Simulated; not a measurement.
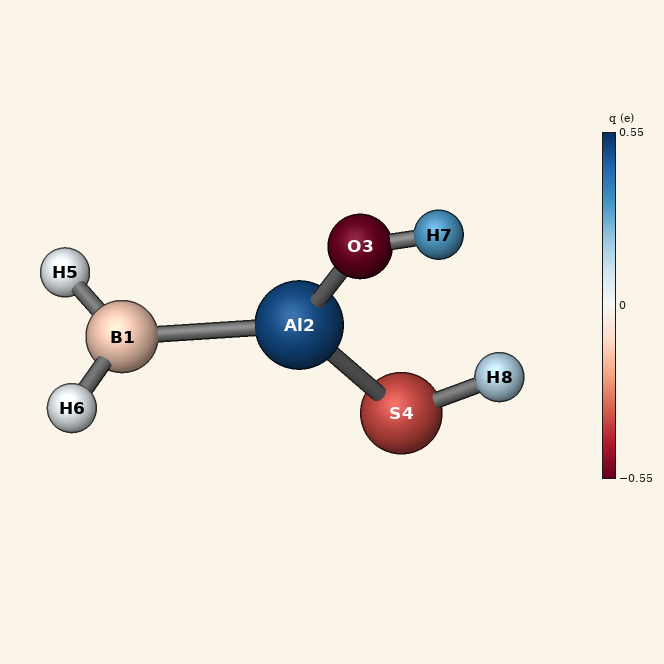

Atoms are coloured by their Mulliken charges. The geometry was computed by an optimisation with PBE0-D4/def2-TZVP. No frequency run is at hand to confirm it as a minimum. Level of theory: RKS PBE0-D4/def2-TZVP.

List the Mulliken charges.

```tsv
atom	value (e)
B1	−0.13
Al2	0.49
O3	−0.54
S4	−0.36
H5	0.04
H6	0.04
H7	0.31
H8	0.16
```

Mulliken values depend strongly on the basis set and can even reverse the polarity of a bond.

Time and hardware: the PBE0-D4/def2-TZVP run behind this (8 atoms in its input) needed 29 s (wall time) on 2 threads of Arm Neoverse V1. The host was shared with other jobs. The program was a development build.
